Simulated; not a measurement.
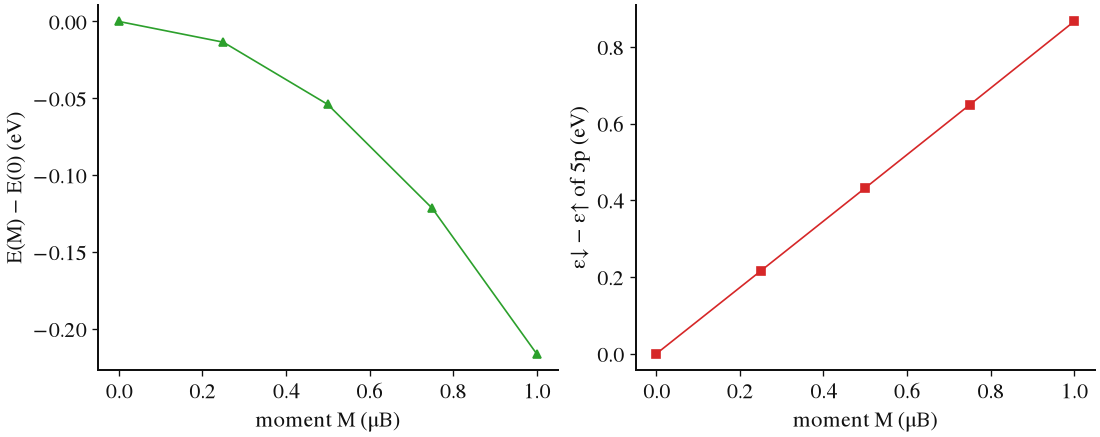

For Ba³⁺ in [Kr] 4d10 5s2 5p5, the spin moment of the 5p shell is fixed at a series of values. All numbers are computed, not measured: scalar-relativistic Kohn-Sham, PBE, spin-polarised, spherical densities, point nucleus (the in-house radial solver). The plot shows the energy and the exchange splitting.

### Describe both curves.

The energy falls with the moment, to −0.216 eV at M = 1 μB, the largest moment run; with one electron or hole in the shell the exact energy would hardly depend on M, so most of the fall is the functional's fractional-spin error. A fit E = −I M²/4 gives an exchange integral I of about 0.86 eV, and the exchange splitting grows nearly in proportion to M, to 0.866 eV (0.87 eV per μB).

Cost: 5 timed runs behind this needed 0.23 to 0.25 s of wall time each (median 0.24 s), on one thread (processor not recorded).
